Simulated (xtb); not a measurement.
# doublet [C2H7FSi2]+: levels of theory compared

Wanted: a comparison of 3 runs (GFN2-xTB, GFN0-xTB, GFN1-xTB) of doublet [C2H7FSi2]+. 

Program for the calculation: xtb 6.7.1.

8 further runs of the same task are left out: 8 set aside as unsound or not needed.

**1. The system as given**

[C2H7FSi2]+ has 12 atoms, charge +1, and is taken as a doublet. As SMILES of the parent species, `F[SiH2]/C=C/[SiH3]`. Geometry: relaxed at GFN2-xTB. This is one conformer, not always the lowest. That shape belongs to the parent species and isn't relaxed for this state.

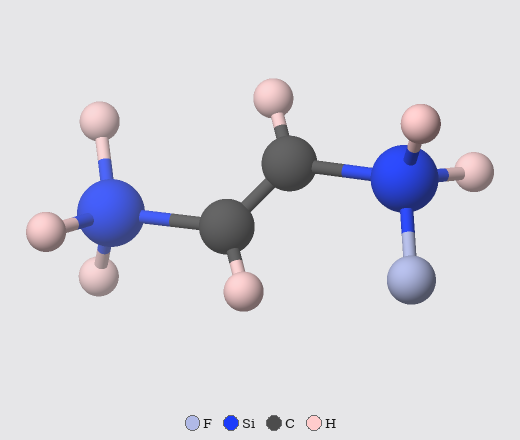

The structure, seen from a chosen angle (fluorine light blue, silicon blue, carbon dark grey, hydrogen pink).

**2. Energy and forces at GFN2-xTB (run 1)**

coord reads:

```
$coord
     -3.006516469757      4.507866081250      0.578785317450  f
     -1.458433931202      3.068745151041      2.774174642734  si
      0.134416219245      0.271629233154      1.284541333214  c
     -0.040610214418     -0.354531518241     -1.150049524925  c
      1.534646585809     -3.148132545537     -2.688305487631  si
      0.332138263664      4.942370809085      3.704392327581  h
     -3.374956372275      2.347512278316      4.615183627867  h
      1.275300572465     -0.911433807168      2.508384663306  h
     -1.187655074805      0.839643111694     -2.358964018632  h
     -0.414171274734     -4.804250726636     -3.752013425922  h
      3.020538237602     -4.518939876340     -0.798031342429  h
      3.185303458408     -2.240459293356     -4.718117009876  h
$end
```

On the command line:

```console
xtb coord -c 1 --uhf 1 --json --grad | tee xtb.out
```

The program printed:

```text
* xtb version 6.7.1
[...]
          :  # basis functions                  39          :
[...]
          :  # electrons                        29          :
[...]
          :  Hamiltonian                  GFN2-xTB          :
[...]
          :  net charge                          1          :
          :  unpaired electrons                  1          :
[...]
   *** convergence criteria satisfied after 14 iterations ***
[...]
         ::                     SUMMARY                     ::
         :::::::::::::::::::::::::::::::::::::::::::::::::::::
         :: total energy             -15.578445440097 Eh    ::
         :: gradient norm              0.110371505002 Eh/a0 ::
         :: HOMO-LUMO gap              3.295390545540 eV    ::
         ::.................................................::
         :: SCC energy               -15.747124216762 Eh    ::
         :: -> isotropic ES            0.124339632752 Eh    ::
         :: -> anisotropic ES         -0.006820127447 Eh    ::
         :: -> anisotropic XC          0.005688480306 Eh    ::
         :: -> dispersion             -0.006216261025 Eh    ::
         :: repulsion energy           0.168678776665 Eh    ::
         :: add. restraining           0.000000000000 Eh    ::
         :: total charge               1.000000000043 e     ::
         :::::::::::::::::::::::::::::::::::::::::::::::::::::
[...]
        15        1.0016           -0.5866770             -15.9643 (HOMO)
        16                         -0.4655736             -12.6689 (LUMO)
[...]
     #   Z          covCN         q      C6AA      α(0)
     1   9 f        0.705    -0.219    11.448     3.995
     2  14 si       3.439     0.595   101.284    19.650
     3   6 c        2.798    -0.082    30.023     8.976
     4   6 c        2.799    -0.076    29.888     8.956
     5  14 si       3.645     0.513    97.241    18.909
     6   1 h        0.920     0.026     2.652     2.547
     7   1 h        0.920     0.026     2.652     2.547
     8   1 h        0.925     0.116     1.645     2.006
     9   1 h        0.925     0.130     1.539     1.940
    10   1 h        0.918    -0.001     3.073     2.742
    11   1 h        0.918    -0.027     3.570     2.955
    12   1 h        0.918    -0.001     3.074     2.742
[...]
     #   Z sym  total        # sym  WBO       # sym  WBO       # sym  WBO
 ---------------------------------------------------------------------------
     1   9 f    1.275 --     2 si   1.172
     2  14 si   3.687 --     1 f    1.172     6 h    0.853     7 h    0.853
                             3 c    0.673
     3   6 c    3.925 --     4 c    2.114     8 h    0.936     2 si   0.673
     4   6 c    3.900 --     3 c    2.114     9 h    0.931     5 si   0.634
     5  14 si   3.401 --    11 h    0.903    12 h    0.868    10 h    0.868
                             4 c    0.634
     6   1 h    0.985 --     2 si   0.853
     7   1 h    0.985 --     2 si   0.853
     8   1 h    0.985 --     3 c    0.936
     9   1 h    0.982 --     4 c    0.931
    10   1 h    0.986 --     5 si   0.868
    11   1 h    0.998 --     5 si   0.903
[...]
molecular dipole:
                 x           y           z       tot (Debye)
 q only:        0.404      -0.457       0.354
   full:        0.423      -0.475       0.382       1.885
molecular quadrupole (traceless):
[...]
          | TOTAL ENERGY              -15.578445440097 Eh   |
          | GRADIENT NORM               0.110371505002 Eh/α |
          | HOMO-LUMO GAP               3.295390545540 eV   |
           -------------------------------------------------
[...]
```

Standard error:

```text
normal termination of xtb
```

Run time: 0.033 s. Hardware: 1 thread of Intel Xeon Platinum 8488C (Sapphire Rapids), shared host.

**3. Energy and gradient at GFN0-xTB (run 2)**

xcontrol reads:

```
$chrg 1
$spin 1
$end
```

input.xyz reads:

```xyz
12
C2H7FSi2
F     -1.59098     2.38546     0.30628
Si    -0.77177     1.62391     1.46803
C      0.07113     0.14374     0.67975
C     -0.02149    -0.18761    -0.60858
Si     0.81210    -1.66592    -1.42259
H      0.17576     2.61539     1.96028
H     -1.78595     1.24225     2.44225
H      0.67486    -0.48231     1.32738
H     -0.62848     0.44432    -1.24831
H     -0.21917    -2.54230    -1.98548
H      1.59840    -2.39132    -0.42230
H      1.68559    -1.18560    -2.49672
```

On the command line:

```console
xtb input.xyz --grad --gfn0 --input xcontrol > input.out
```

The program printed:

```text
* xtb version 6.7.1
[...]
[WARNING] Please study the warnings concerning your input carefully
-1- prog_main_parseArguments: The use of '--gfn0' is discouraged, please use '--gfn 0' next time
########################################################################
[...]
          :  # basis functions                  46          :
[...]
          :  # electrons                        29          :
[...]
 Zeroth order Hamiltonian       ...        0 min,  0.000 sec ( 10.216%)
[...]
         ::                     SUMMARY                     ::
         :::::::::::::::::::::::::::::::::::::::::::::::::::::
         :: total energy             -13.905984862157 Eh    ::
         :: gradient norm              0.090267116788 Eh/a0 ::
         :: HOMO-LUMO gap              3.090165417655 eV    ::
         ::.................................................::
         :: H0 energy                -15.325786225415 Eh    ::
         :: repulsion energy           0.187498684832 Eh    ::
         :: electrostat energy         1.235000130706 Eh    ::
         :: -> Gsolv                   0.000000000000 Eh    ::
         ::    -> Gsasa                0.000000000000 Eh    ::
         ::    -> Gshift               0.000000000000 Eh    ::
         :: dispersion energy         -0.002697452281 Eh    ::
         :: short-range corr.         -0.000000000000 Eh    ::
         :: add. restraining           0.000000000000 Eh    ::
         :: total charge               1.000000000000 e     ::
         :::::::::::::::::::::::::::::::::::::::::::::::::::::
[...]
        15        1.0000           -0.4149381             -11.2910 (HOMO)
        16                         -0.3013766              -8.2009 (LUMO)
[...]
     #   Z          covCN         q      C6AA      α(0)
     1   9 F        0.705    -0.226    11.563     3.918
     2  14 Si       3.439     0.614   138.810    22.200
     3   6 C        2.798    -0.245    36.490     9.864
     4   6 C        2.799    -0.249    36.636     9.884
     5  14 Si       3.645     0.515   137.186    21.676
     6   1 H        0.920     0.034     2.525     2.485
     7   1 H        0.920     0.034     2.525     2.485
     8   1 H        0.925     0.209     1.055     1.606
     9   1 H        0.925     0.238     0.927     1.506
    10   1 H        0.918     0.028     2.611     2.527
    11   1 H        0.918     0.018     2.760     2.599
    12   1 H        0.918     0.028     2.611     2.527
[...]
     #   Z sym  total        # sym  WBO       # sym  WBO       # sym  WBO
 ---------------------------------------------------------------------------
     1   9 F    1.145 --     2 Si   1.079
     2  14 Si   3.723 --     1 F    1.079     6 H    0.885     7 H    0.885
                             3 C    0.663     4 C    0.133
     3   6 C    3.881 --     4 C    2.084     8 H    0.938     2 Si   0.663
                             5 Si   0.139
     4   6 C    3.878 --     3 C    2.084     9 H    0.934     5 Si   0.658
                             2 Si   0.133
     5  14 Si   3.546 --    11 H    0.889    12 H    0.885    10 H    0.885
                             4 C    0.658     3 C    0.139
     6   1 H    0.921 --     2 Si   0.885
     7   1 H    0.921 --     2 Si   0.885
     8   1 H    0.990 --     3 C    0.938
     9   1 H    0.992 --     4 C    0.934
[...]
          | TOTAL ENERGY              -13.905984862157 Eh   |
          | GRADIENT NORM               0.090267116788 Eh/α |
          | HOMO-LUMO GAP               3.090165417655 eV   |
           -------------------------------------------------
[...]
```

Standard error:

```text
normal termination of xtb
```

It took 0.029 s on 1 thread of Intel Xeon Platinum 8488C (Sapphire Rapids), shared host.

**4. Energy and gradient at GFN1-xTB (run 3)**

in.coord reads:

```
$coord angs
    -1.5909800     2.3854600     0.3062800  F
    -0.7717700     1.6239100     1.4680300  Si
     0.0711300     0.1437400     0.6797500  C
    -0.0214900    -0.1876100    -0.6085800  C
     0.8121000    -1.6659200    -1.4225900  Si
     0.1757600     2.6153900     1.9602800  H
    -1.7859500     1.2422500     2.4422500  H
     0.6748600    -0.4823100     1.3273800  H
    -0.6284800     0.4443200    -1.2483100  H
    -0.2191700    -2.5423000    -1.9854800  H
     1.5984000    -2.3913200    -0.4223000  H
     1.6855900    -1.1856000    -2.4967200  H
$end
```

On the command line:

```console
xtb in.coord --gfn 1 --chrg 1 --uhf 1 --grad > xtb.out
```

The program printed:

```text
* xtb version 6.7.1
[...]
          :  # basis functions                  46          :
[...]
          :  # electrons                        29          :
[...]
          :  Hamiltonian                  GFN1-xTB          :
[...]
          :  net charge                          1          :
          :  unpaired electrons                  1          :
[...]
   *** convergence criteria satisfied after 12 iterations ***
[...]
         ::                     SUMMARY                     ::
         :::::::::::::::::::::::::::::::::::::::::::::::::::::
         :: total energy             -16.392317450938 Eh    ::
         :: gradient norm              0.082417540299 Eh/a0 ::
         :: HOMO-LUMO gap              2.953734776645 eV    ::
         ::.................................................::
         :: SCC energy               -16.549951005642 Eh    ::
         :: -> electrostatic           0.098280845916 Eh    ::
         :: repulsion energy           0.161857767902 Eh    ::
         :: dispersion energy         -0.004224213199 Eh    ::
         :: halogen bond corr.         0.000000000000 Eh    ::
         :: add. restraining           0.000000000000 Eh    ::
         :: total charge               1.000000000011 e     ::
         :::::::::::::::::::::::::::::::::::::::::::::::::::::
[...]
        15        1.0000           -0.6102616             -16.6061 (HOMO)
        16                         -0.5017138             -13.6523 (LUMO)
[...]
     #   Z sym  total        # sym  WBO       # sym  WBO       # sym  WBO
 ---------------------------------------------------------------------------
     1   9 F    1.387 --     2 Si   1.342
     2  14 Si   4.127 --     1 F    1.342     6 H    0.882     7 H    0.882
                             3 C    0.766     4 C    0.163
     3   6 C    3.906 --     4 C    1.968     8 H    0.905     2 Si   0.766
                             5 Si   0.171
     4   6 C    3.899 --     3 C    1.968     9 H    0.893     5 Si   0.774
                             2 Si   0.163
     5  14 Si   3.750 --    11 H    0.920    12 H    0.892    10 H    0.892
                             4 C    0.774     3 C    0.171
     6   1 H    0.981 --     2 Si   0.882
     7   1 H    0.981 --     2 Si   0.882
     8   1 H    0.990 --     3 C    0.905
     9   1 H    0.986 --     4 C    0.893
[...]
          | TOTAL ENERGY              -16.392317450938 Eh   |
          | GRADIENT NORM               0.082417540299 Eh/α |
          | HOMO-LUMO GAP               2.953734776645 eV   |
           -------------------------------------------------
[...]
```

Standard error:

```text
normal termination of xtb
```

Wall time 0.033 s (1 thread of Intel Xeon Platinum 8488C (Sapphire Rapids), shared host).

**5. The series**

```
run     level  energy (Eh)  HOMO energy (eV)  LUMO energy (eV)  dispersion energy (kJ/mol)  wall time
  1  GFN2-xTB   -15.578445            -15.96            -12.67                      -16.32    0.033 s
  2  GFN0-xTB   -13.905985            -11.29             -8.20                       -7.08    0.029 s
  3  GFN1-xTB   -16.392317            -16.61            -13.65                      -11.09    0.033 s
```

**6. What came out**

| quantity | value |
| --- | --- |
| run 3: total energy | -16.39232 Eh |
| run 3: HOMO energy (partly filled) | -16.61 eV |
| run 3: LUMO energy | -13.65 eV |
| run 3: dispersion energy | -11.09 kJ/mol |
| run 3: largest force on an atom | 2.256 eV/Å |

In words: Force-field and semi-empirical energies have zeros of their own, so their totals don't compare. All runs together took 0.095 s, the longest 0.033 s.
